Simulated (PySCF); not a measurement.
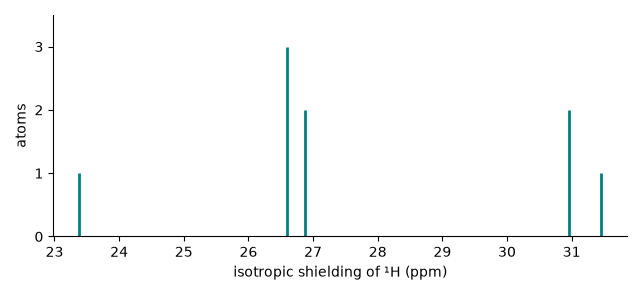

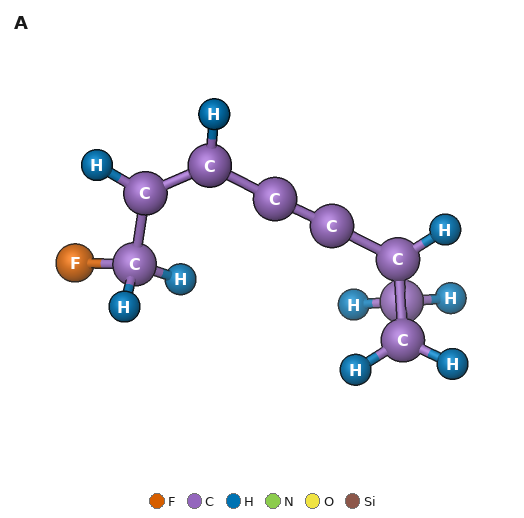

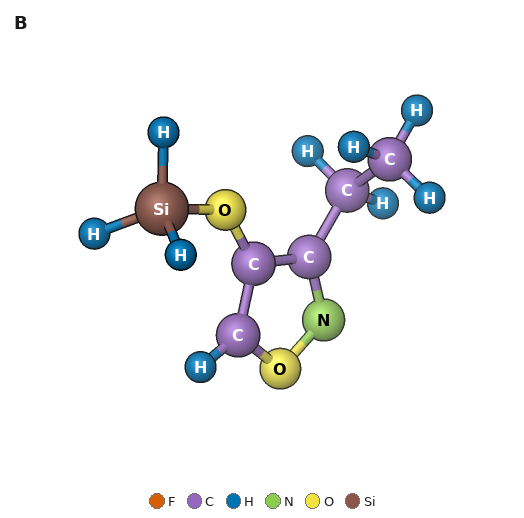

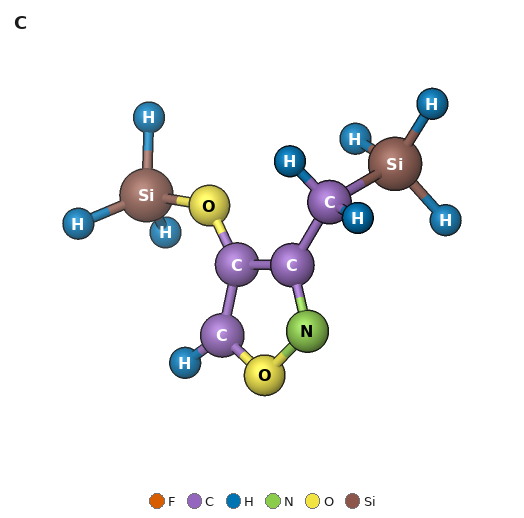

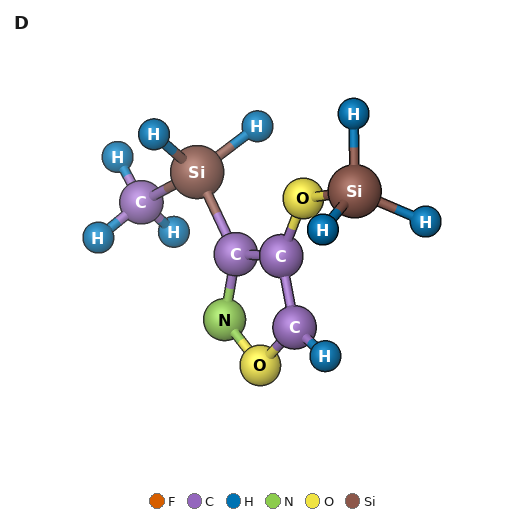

The sticks are computed shieldings of one of the molecules, for one fixed geometry (GFN2-xTB) without averaging over rotations. Low shielding means a high chemical shift. Method: GIAO PBE0/pcSseg-1 NMR shielding, non-relativistic, gas phase (PySCF 2.14.0).

Question: Match the spectrum to a structure.

Answer: D, `C[SiH2]c1nocc1O[SiH3]`. Its 9 H atoms give lines at 23.38, 26.59 (3 atoms), 26.88 (2 atoms), 30.96 (2 atoms), 31.46 ppm.

The geometry is semi-empirical. Around Si such bond lengths and angles can be off by a tenth of an ångström or more and by several degrees, and values that hang on the shape move with them.

Time and hardware: 4 timed runs behind this (PBE0/pcSseg-1 NMR shielding; inputs of 18 atoms) needed 60 to 79 s of wall time each, on one thread of Arm Neoverse N1. The hosts were shared with other jobs, which can slow a run.
